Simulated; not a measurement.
# Molecular dynamics of GaH$_{4}$ClO$_{3}$ (part 1 of 4)

System: GaH$_{4}$ClO$_{3}$.
Method: RKS PBE/def2-SVP.

It belongs to a series of runs on one base structure; here: dynamics from the highest image of the converged band. Figures and captions count atoms from 1; the log counts them from 0 in places.

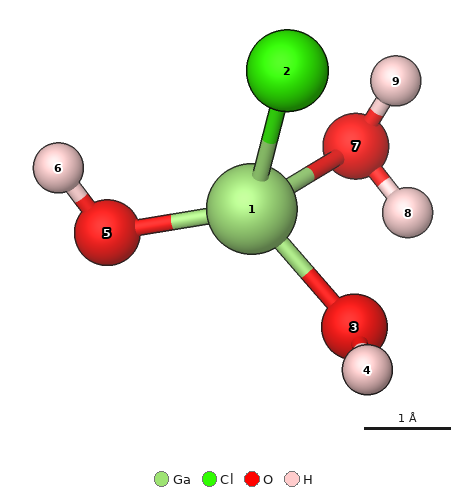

The structure as given in the input (ball-and-stick view, seen at a tilt; atoms are numbered from 1 in the order of the input). Sticks mark near contacts.

### Summary

| quantity | value |
| --- | --- |
| outcome | finished |
| mean temperature over the second half | 165 K |
| trajectory | 200 steps, 100 fs |
| ensemble | nve |
| temperature in the input | 300.0 K |
| time step | 0.5 fs |
| potential energy (last step) | −71075.5094 eV |
| mean-field energy (last step) | −71075.5094 eV |
| largest force (length of the vector) (last step) | 1.668 eV/Å |
| hardware | 2 threads of Intel Xeon (Emerald Rapids), 32 GiB of memory available, shared host |
| wall time | 3 min (CPU time 5.7 min) |
| peak memory | 0.17 GiB |

### Notes

So short a trajectory is not equilibrated.

### Input file
```yaml
crystal:
  periodic: [false, false, false]
  atoms:
    - { symbol: Ga, position_ang: [-0.159059, -0.075205, 0.196882] }
    - { symbol: Cl, position_ang: [-0.266567, -1.037563, 2.169296] }
    - { symbol: O, position_ang: [1.49516, 0.30105, -0.484863] }
    - { symbol: H, position_ang: [2.088274, -0.45939, -0.60376] }
    - { symbol: O, position_ang: [-1.546328, -0.218764, -0.939395] }
    - { symbol: H, position_ang: [-2.33912, -0.550093, -0.478302] }
    - { symbol: O, position_ang: [0.047276, 1.920102, 0.888217] }
    - { symbol: H, position_ang: [0.976988, 1.909719, 0.537167] }
    - { symbol: H, position_ang: [0.146476, 1.817244, 1.85856] }
basis:
  gaussian: { orbitals: def2-SVP }
hamiltonian:
  xc: pbe
md:
  timestep: 0.5
  n_steps: 200
  ensemble: nve
  temperature: 300.0
  initial_velocities: maxwell_boltzmann
  seed: 7485
```

Run as:
```bash
dft run input.yaml --threads 2 --pin off --max-ram 3072MiB --backend cpu --events-out ev --progress --plain --runs-dir out
```

### The program's output
```
Engine: dft, x86_64-unknown-linux-gnu
Functional definition: PBE
  parameter kappa = 0.804
  parameter beta = 0.06672455060314922
  exchange = pbe_x(kappa = kappa, mu = beta*pi^2/3)
  correlation = pbe_c(beta = beta)
1211 factors; their error is unknown
mean field evaluation 1: about -71060.2295 eV, gradient 9.6e1 eV
mean field evaluation 2: about -70964.5872 eV, gradient 2.3e2 eV
mean field evaluation 4: about -71074.8411 eV, gradient 2.2e1 eV
mean field evaluation 8: about -71075.6735 eV, gradient 2.6e-1 eV
mean field evaluation 16: about -71075.6233 eV, gradient 2.2e-4 eV
mean field -71075.62330592 eV, -2611.9809797048 hartree, gradient 3.7e-5 eV, S^2 0.000000; 0 other end points of the search recorded, 0 dependent functions left out
the calculation of the forces begins
reference -71075.62334494 eV, -2611.9809811386 hartree; 38, 38 occupied and 74, 74 virtual orbitals, 1211 factors
md step     0: t =     0.00 fs  T =   300.0 K  F+E_penalty+E_count = -71075.62330592 eV  E_kin = 0.271446 eV  conserved = -71075.35185992 eV  (27 SCF iters)
these checks for a lower state are left out or cut short: starts, cluster_reference, orbital_swaps, neighbouring_geometries, increment
1211 factors; their error is unknown
mean field -71075.61625721 eV, -2611.9807206696 hartree, gradient 6.9e-5 eV, S^2 0.000000; 0 other end points of the search recorded, 0 dependent functions left out
the calculation of the forces begins
reference -71075.61629623 eV, -2611.9807221032 hartree; 38, 38 occupied and 74, 74 virtual orbitals, 1211 factors
md step     1: t =     0.50 fs  T =   292.5 K  F+E_penalty+E_count = -71075.61625721 eV  E_kin = 0.264616 eV  conserved = -71075.35164143 eV  (27 SCF iters)
[... from here on the SCF iterations and repeated set-up lines of each step are left out, up to the last step ...]
md step     2: t =     1.00 fs  T =   273.8 K  F+E_penalty+E_count = -71075.59891669 eV  E_kin = 0.247744 eV  conserved = -71075.35117246 eV  (27 SCF iters)
md step     3: t =     1.50 fs  T =   251.7 K  F+E_penalty+E_count = -71075.57844804 eV  E_kin = 0.227770 eV  conserved = -71075.35067826 eV  (27 SCF iters)
md step     4: t =     2.00 fs  T =   234.3 K  F+E_penalty+E_count = -71075.56243672 eV  E_kin = 0.212043 eV  conserved = -71075.35039356 eV  (27 SCF iters)
md step     5: t =     2.50 fs  T =   226.4 K  F+E_penalty+E_count = -71075.55528731 eV  E_kin = 0.204850 eV  conserved = -71075.35043775 eV  (28 SCF iters)
md step     6: t =     3.00 fs  T =   227.3 K  F+E_penalty+E_count = -71075.55637795 eV  E_kin = 0.205623 eV  conserved = -71075.35075538 eV  (28 SCF iters)
md step     7: t =     3.50 fs  T =   231.7 K  F+E_penalty+E_count = -71075.56085835 eV  E_kin = 0.209689 eV  conserved = -71075.35116969 eV  (27 SCF iters)
md step     8: t =     4.00 fs  T =   233.0 K  F+E_penalty+E_count = -71075.56234106 eV  E_kin = 0.210852 eV  conserved = -71075.35148955 eV  (27 SCF iters)
md step     9: t =     4.50 fs  T =   225.8 K  F+E_penalty+E_count = -71075.55589742 eV  E_kin = 0.204314 eV  conserved = -71075.35158345 eV  (27 SCF iters)
md step    10: t =     5.00 fs  T =   208.6 K  F+E_penalty+E_count = -71075.54017787 eV  E_kin = 0.188776 eV  conserved = -71075.35140145 eV  (27 SCF iters)
md step    11: t =     5.50 fs  T =   184.8 K  F+E_penalty+E_count = -71075.51819537 eV  E_kin = 0.167205 eV  conserved = -71075.35099031 eV  (27 SCF iters)
md step    12: t =     6.00 fs  T =   161.3 K  F+E_penalty+E_count = -71075.49649744 eV  E_kin = 0.145984 eV  conserved = -71075.35051308 eV  (27 SCF iters)
md step    13: t =     6.50 fs  T =   146.2 K  F+E_penalty+E_count = -71075.48253022 eV  E_kin = 0.132316 eV  conserved = -71075.35021460 eV  (27 SCF iters)
md step    14: t =     7.00 fs  T =   144.3 K  F+E_penalty+E_count = -71075.48086990 eV  E_kin = 0.130585 eV  conserved = -71075.35028524 eV  (28 SCF iters)
md step    15: t =     7.50 fs  T =   154.4 K  F+E_penalty+E_count = -71075.49038430 eV  E_kin = 0.139673 eV  conserved = -71075.35071082 eV  (28 SCF iters)
md step    16: t =     8.00 fs  T =   169.3 K  F+E_penalty+E_count = -71075.50448410 eV  E_kin = 0.153220 eV  conserved = -71075.35126388 eV  (27 SCF iters)
md step    17: t =     8.50 fs  T =   180.1 K  F+E_penalty+E_count = -71075.51457861 eV  E_kin = 0.162926 eV  conserved = -71075.35165272 eV  (28 SCF iters)
md step    18: t =     9.00 fs  T =   180.0 K  F+E_penalty+E_count = -71075.51454653 eV  E_kin = 0.162855 eV  conserved = -71075.35169131 eV  (27 SCF iters)
md step    19: t =     9.50 fs  T =   168.3 K  F+E_penalty+E_count = -71075.50365377 eV  E_kin = 0.152277 eV  conserved = -71075.35137702 eV  (29 SCF iters)
md step    20: t =    10.00 fs  T =   150.0 K  F+E_penalty+E_count = -71075.48664284 eV  E_kin = 0.135767 eV  conserved = -71075.35087543 eV  (28 SCF iters)
md step    21: t =    10.50 fs  T =   133.4 K  F+E_penalty+E_count = -71075.47118357 eV  E_kin = 0.120744 eV  conserved = -71075.35043948 eV  (27 SCF iters)
md step    22: t =    11.00 fs  T =   125.7 K  F+E_penalty+E_count = -71075.46397270 eV  E_kin = 0.113691 eV  conserved = -71075.35028191 eV  (27 SCF iters)
md step    23: t =    11.50 fs  T =   129.3 K  F+E_penalty+E_count = -71075.46746633 eV  E_kin = 0.117007 eV  conserved = -71075.35045944 eV  (27 SCF iters)
md step    24: t =    12.00 fs  T =   141.6 K  F+E_penalty+E_count = -71075.47897139 eV  E_kin = 0.128114 eV  conserved = -71075.35085733 eV  (28 SCF iters)
md step    25: t =    12.50 fs  T =   155.9 K  F+E_penalty+E_count = -71075.49235427 eV  E_kin = 0.141077 eV  conserved = -71075.35127732 eV  (27 SCF iters)
md step    26: t =    13.00 fs  T =   165.3 K  F+E_penalty+E_count = -71075.50109799 eV  E_kin = 0.149556 eV  conserved = -71075.35154181 eV  (27 SCF iters)
md step    27: t =    13.50 fs  T =   165.3 K  F+E_penalty+E_count = -71075.50112411 eV  E_kin = 0.149578 eV  conserved = -71075.35154591 eV  (28 SCF iters)
md step    28: t =    14.00 fs  T =   156.1 K  F+E_penalty+E_count = -71075.49248479 eV  E_kin = 0.141212 eV  conserved = -71075.35127282 eV  (26 SCF iters)
md step    29: t =    14.50 fs  T =   142.3 K  F+E_penalty+E_count = -71075.47958603 eV  E_kin = 0.128773 eV  conserved = -71075.35081325 eV  (26 SCF iters)
md step    30: t =    15.00 fs  T =   131.8 K  F+E_penalty+E_count = -71075.46966215 eV  E_kin = 0.119291 eV  conserved = -71075.35037141 eV  (27 SCF iters)
md step    31: t =    15.50 fs  T =   131.9 K  F+E_penalty+E_count = -71075.46954805 eV  E_kin = 0.119357 eV  conserved = -71075.35019069 eV  (27 SCF iters)
md step    32: t =    16.00 fs  T =   145.4 K  F+E_penalty+E_count = -71075.48198366 eV  E_kin = 0.131587 eV  conserved = -71075.35039703 eV  (27 SCF iters)
md step    33: t =    16.50 fs  T =   168.9 K  F+E_penalty+E_count = -71075.50375816 eV  E_kin = 0.152867 eV  conserved = -71075.35089117 eV  (27 SCF iters)
md step    34: t =    17.00 fs  T =   194.3 K  F+E_penalty+E_count = -71075.52722511 eV  E_kin = 0.175817 eV  conserved = -71075.35140847 eV  (28 SCF iters)
md step    35: t =    17.50 fs  T =   212.9 K  F+E_penalty+E_count = -71075.54431832 eV  E_kin = 0.192629 eV  conserved = -71075.35168953 eV  (26 SCF iters)
md step    36: t =    18.00 fs  T =   219.9 K  F+E_penalty+E_count = -71075.55055098 eV  E_kin = 0.198934 eV  conserved = -71075.35161661 eV  (27 SCF iters)
md step    37: t =    18.50 fs  T =   216.2 K  F+E_penalty+E_count = -71075.54689470 eV  E_kin = 0.195645 eV  conserved = -71075.35124934 eV  (27 SCF iters)
md step    38: t =    19.00 fs  T =   207.9 K  F+E_penalty+E_count = -71075.53889842 eV  E_kin = 0.188114 eV  conserved = -71075.35078418 eV  (26 SCF iters)
md step    39: t =    19.50 fs  T =   202.5 K  F+E_penalty+E_count = -71075.53366777 eV  E_kin = 0.183209 eV  conserved = -71075.35045920 eV  (27 SCF iters)
md step    40: t =    20.00 fs  T =   205.3 K  F+E_penalty+E_count = -71075.53621305 eV  E_kin = 0.185783 eV  conserved = -71075.35043029 eV  (27 SCF iters)
md step    41: t =    20.50 fs  T =   217.0 K  F+E_penalty+E_count = -71075.54704042 eV  E_kin = 0.196348 eV  conserved = -71075.35069276 eV  (28 SCF iters)
md step    42: t =    21.00 fs  T =   233.3 K  F+E_penalty+E_count = -71075.56216733 eV  E_kin = 0.211062 eV  conserved = -71075.35110561 eV  (27 SCF iters)
md step    43: t =    21.50 fs  T =   247.3 K  F+E_penalty+E_count = -71075.57524052 eV  E_kin = 0.223755 eV  conserved = -71075.35148573 eV  (27 SCF iters)
md step    44: t =    22.00 fs  T =   252.7 K  F+E_penalty+E_count = -71075.58037834 eV  E_kin = 0.228690 eV  conserved = -71075.35168810 eV  (27 SCF iters)
md step    45: t =    22.50 fs  T =   246.3 K  F+E_penalty+E_count = -71075.57449004 eV  E_kin = 0.222854 eV  conserved = -71075.35163607 eV  (27 SCF iters)
md step    46: t =    23.00 fs  T =   229.0 K  F+E_penalty+E_count = -71075.55851294 eV  E_kin = 0.207182 eV  conserved = -71075.35133120 eV  (26 SCF iters)
md step    47: t =    23.50 fs  T =   206.1 K  F+E_penalty+E_count = -71075.53733519 eV  E_kin = 0.186461 eV  conserved = -71075.35087377 eV  (27 SCF iters)
md step    48: t =    24.00 fs  T =   185.3 K  F+E_penalty+E_count = -71075.51813365 eV  E_kin = 0.167671 eV  conserved = -71075.35046283 eV  (27 SCF iters)
md step    49: t =    24.50 fs  T =   173.5 K  F+E_penalty+E_count = -71075.50725739 eV  E_kin = 0.156942 eV  conserved = -71075.35031501 eV  (28 SCF iters)
md step    50: t =    25.00 fs  T =   172.9 K  F+E_penalty+E_count = -71075.50694679 eV  E_kin = 0.156425 eV  conserved = -71075.35052227 eV  (27 SCF iters)
md step    51: t =    25.50 fs  T =   180.2 K  F+E_penalty+E_count = -71075.51398284 eV  E_kin = 0.163012 eV  conserved = -71075.35097107 eV  (27 SCF iters)
md step    52: t =    26.00 fs  T =   187.9 K  F+E_penalty+E_count = -71075.52141691 eV  E_kin = 0.170005 eV  conserved = -71075.35141200 eV  (28 SCF iters)
md step    53: t =    26.50 fs  T =   188.7 K  F+E_penalty+E_count = -71075.52235807 eV  E_kin = 0.170741 eV  conserved = -71075.35161678 eV  (28 SCF iters)
md step    54: t =    27.00 fs  T =   179.1 K  F+E_penalty+E_count = -71075.51350638 eV  E_kin = 0.162014 eV  conserved = -71075.35149263 eV  (27 SCF iters)
md step    55: t =    27.50 fs  T =   160.8 K  F+E_penalty+E_count = -71075.49663984 eV  E_kin = 0.145530 eV  conserved = -71075.35110952 eV  (28 SCF iters)
md step    56: t =    28.00 fs  T =   140.3 K  F+E_penalty+E_count = -71075.47756999 eV  E_kin = 0.126912 eV  conserved = -71075.35065775 eV  (28 SCF iters)
md step    57: t =    28.50 fs  T =   124.7 K  F+E_penalty+E_count = -71075.46321288 eV  E_kin = 0.112857 eV  conserved = -71075.35035631 eV  (26 SCF iters)
md step    58: t =    29.00 fs  T =   119.2 K  F+E_penalty+E_count = -71075.45822167 eV  E_kin = 0.107882 eV  conserved = -71075.35033990 eV  (27 SCF iters)
md step    59: t =    29.50 fs  T =   124.1 K  F+E_penalty+E_count = -71075.46289178 eV  E_kin = 0.112297 eV  conserved = -71075.35059519 eV  (27 SCF iters)
md step    60: t =    30.00 fs  T =   135.2 K  F+E_penalty+E_count = -71075.47331301 eV  E_kin = 0.122324 eV  conserved = -71075.35098919 eV  (27 SCF iters)
md step    61: t =    30.50 fs  T =   145.9 K  F+E_penalty+E_count = -71075.48338090 eV  E_kin = 0.132026 eV  conserved = -71075.35135466 eV  (27 SCF iters)
md step    62: t =    31.00 fs  T =   150.1 K  F+E_penalty+E_count = -71075.48741560 eV  E_kin = 0.135858 eV  conserved = -71075.35155712 eV  (28 SCF iters)
md step    63: t =    31.50 fs  T =   144.6 K  F+E_penalty+E_count = -71075.48232383 eV  E_kin = 0.130803 eV  conserved = -71075.35152087 eV  (27 SCF iters)
md step    64: t =    32.00 fs  T =   129.9 K  F+E_penalty+E_count = -71075.46881812 eV  E_kin = 0.117577 eV  conserved = -71075.35124088 eV  (28 SCF iters)
md step    65: t =    32.50 fs  T =   111.2 K  F+E_penalty+E_count = -71075.45142866 eV  E_kin = 0.100620 eV  conserved = -71075.35080914 eV  (27 SCF iters)
md step    66: t =    33.00 fs  T =    95.6 K  F+E_penalty+E_count = -71075.43696316 eV  E_kin = 0.086546 eV  conserved = -71075.35041760 eV  (28 SCF iters)
md step    67: t =    33.50 fs  T =    89.7 K  F+E_penalty+E_count = -71075.43148590 eV  E_kin = 0.081204 eV  conserved = -71075.35028142 eV  (27 SCF iters)
md step    68: t =    34.00 fs  T =    95.7 K  F+E_penalty+E_count = -71075.43705803 eV  E_kin = 0.086562 eV  conserved = -71075.35049635 eV  (27 SCF iters)
md step    69: t =    34.50 fs  T =   109.8 K  F+E_penalty+E_count = -71075.45033991 eV  E_kin = 0.099387 eV  conserved = -71075.35095306 eV  (27 SCF iters)
md step    70: t =    35.00 fs  T =   124.7 K  F+E_penalty+E_count = -71075.46426940 eV  E_kin = 0.112867 eV  conserved = -71075.35140219 eV  (27 SCF iters)
md step    71: t =    35.50 fs  T =   132.9 K  F+E_penalty+E_count = -71075.47185357 eV  E_kin = 0.120242 eV  conserved = -71075.35161180 eV  (27 SCF iters)
md step    72: t =    36.00 fs  T =   130.7 K  F+E_penalty+E_count = -71075.46975176 eV  E_kin = 0.118265 eV  conserved = -71075.35148643 eV  (27 SCF iters)
md step    73: t =    36.50 fs  T =   120.1 K  F+E_penalty+E_count = -71075.45979517 eV  E_kin = 0.108698 eV  conserved = -71075.35109720 eV  (27 SCF iters)
md step    74: t =    37.00 fs  T =   107.5 K  F+E_penalty+E_count = -71075.44791666 eV  E_kin = 0.097278 eV  conserved = -71075.35063896 eV  (27 SCF iters)
md step    75: t =    37.50 fs  T =   100.4 K  F+E_penalty+E_count = -71075.44115067 eV  E_kin = 0.090816 eV  conserved = -71075.35033492 eV  (27 SCF iters)
md step    76: t =    38.00 fs  T =   103.8 K  F+E_penalty+E_count = -71075.44420174 eV  E_kin = 0.093880 eV  conserved = -71075.35032145 eV  (27 SCF iters)
md step    77: t =    38.50 fs  T =   118.0 K  F+E_penalty+E_count = -71075.45732798 eV  E_kin = 0.106744 eV  conserved = -71075.35058414 eV  (27 SCF iters)
md step    78: t =    39.00 fs  T =   138.7 K  F+E_penalty+E_count = -71075.47651054 eV  E_kin = 0.125522 eV  conserved = -71075.35098848 eV  (27 SCF iters)
md step    79: t =    39.50 fs  T =   159.3 K  F+E_penalty+E_count = -71075.49548979 eV  E_kin = 0.144124 eV  conserved = -71075.35136588 eV  (26 SCF iters)
md step    80: t =    40.00 fs  T =   173.3 K  F+E_penalty+E_count = -71075.50840634 eV  E_kin = 0.156827 eV  conserved = -71075.35157969 eV  (26 SCF iters)
md step    81: t =    40.50 fs  T =   177.3 K  F+E_penalty+E_count = -71075.51199552 eV  E_kin = 0.160445 eV  conserved = -71075.35155075 eV  (27 SCF iters)
md step    82: t =    41.00 fs  T =   171.9 K  F+E_penalty+E_count = -71075.50685000 eV  E_kin = 0.155577 eV  conserved = -71075.35127335 eV  (27 SCF iters)
md step    83: t =    41.50 fs  T =   162.0 K  F+E_penalty+E_count = -71075.49743553 eV  E_kin = 0.146590 eV  conserved = -71075.35084548 eV  (28 SCF iters)
md step    84: t =    42.00 fs  T =   154.7 K  F+E_penalty+E_count = -71075.49045319 eV  E_kin = 0.139981 eV  conserved = -71075.35047240 eV  (27 SCF iters)
md step    85: t =    42.50 fs  T =   156.1 K  F+E_penalty+E_count = -71075.49163546 eV  E_kin = 0.141259 eV  conserved = -71075.35037694 eV  (28 SCF iters)
md step    86: t =    43.00 fs  T =   167.7 K  F+E_penalty+E_count = -71075.50239327 eV  E_kin = 0.151750 eV  conserved = -71075.35064353 eV  (28 SCF iters)
md step    87: t =    43.50 fs  T =   185.1 K  F+E_penalty+E_count = -71075.51859942 eV  E_kin = 0.167465 eV  conserved = -71075.35113461 eV  (27 SCF iters)
md step    88: t =    44.00 fs  T =   200.2 K  F+E_penalty+E_count = -71075.53268016 eV  E_kin = 0.181103 eV  conserved = -71075.35157724 eV  (27 SCF iters)
md step    89: t =    44.50 fs  T =   205.6 K  F+E_penalty+E_count = -71075.53776111 eV  E_kin = 0.186025 eV  conserved = -71075.35173655 eV  (27 SCF iters)
md step    90: t =    45.00 fs  T =   198.7 K  F+E_penalty+E_count = -71075.53128811 eV  E_kin = 0.179749 eV  conserved = -71075.35153867 eV  (28 SCF iters)
md step    91: t =    45.50 fs  T =   182.5 K  F+E_penalty+E_count = -71075.51621426 eV  E_kin = 0.165124 eV  conserved = -71075.35109030 eV  (27 SCF iters)
md step    92: t =    46.00 fs  T =   164.4 K  F+E_penalty+E_count = -71075.49938430 eV  E_kin = 0.148768 eV  conserved = -71075.35061663 eV  (25 SCF iters)
md step    93: t =    46.50 fs  T =   152.2 K  F+E_penalty+E_count = -71075.48807809 eV  E_kin = 0.137734 eV  conserved = -71075.35034400 eV  (27 SCF iters)
md step    94: t =    47.00 fs  T =   150.5 K  F+E_penalty+E_count = -71075.48653454 eV  E_kin = 0.136155 eV  conserved = -71075.35037919 eV  (26 SCF iters)
md step    95: t =    47.50 fs  T =   158.7 K  F+E_penalty+E_count = -71075.49426691 eV  E_kin = 0.143598 eV  conserved = -71075.35066910 eV  (26 SCF iters)
md step    96: t =    48.00 fs  T =   172.1 K  F+E_penalty+E_count = -71075.50680806 eV  E_kin = 0.155747 eV  conserved = -71075.35106098 eV  (26 SCF iters)
md step    97: t =    48.50 fs  T =   184.2 K  F+E_penalty+E_count = -71075.51805020 eV  E_kin = 0.166659 eV  conserved = -71075.35139150 eV  (28 SCF iters)
md step    98: t =    49.00 fs  T =   189.3 K  F+E_penalty+E_count = -71075.52283335 eV  E_kin = 0.171294 eV  conserved = -71075.35153923 eV  (26 SCF iters)
md step    99: t =    49.50 fs  T =   185.1 K  F+E_penalty+E_count = -71075.51892233 eV  E_kin = 0.167483 eV  conserved = -71075.35143889 eV  (27 SCF iters)
md step   100: t =    50.00 fs  T =   173.4 K  F+E_penalty+E_count = -71075.50802473 eV  E_kin = 0.156918 eV  conserved = -71075.35110634 eV  (28 SCF iters)
md step   101: t =    50.50 fs  T =   160.0 K  F+E_penalty+E_count = -71075.49544134 eV  E_kin = 0.144767 eV  conserved = -71075.35067391 eV  (27 SCF iters)
md step   102: t =    51.00 fs  T =   152.0 K  F+E_penalty+E_count = -71075.48790461 eV  E_kin = 0.137533 eV  conserved = -71075.35037191 eV  (27 SCF iters)
md step   103: t =    51.50 fs  T =   154.3 K  F+E_penalty+E_count = -71075.49003205 eV  E_kin = 0.139631 eV  conserved = -71075.35040090 eV  (27 SCF iters)
```
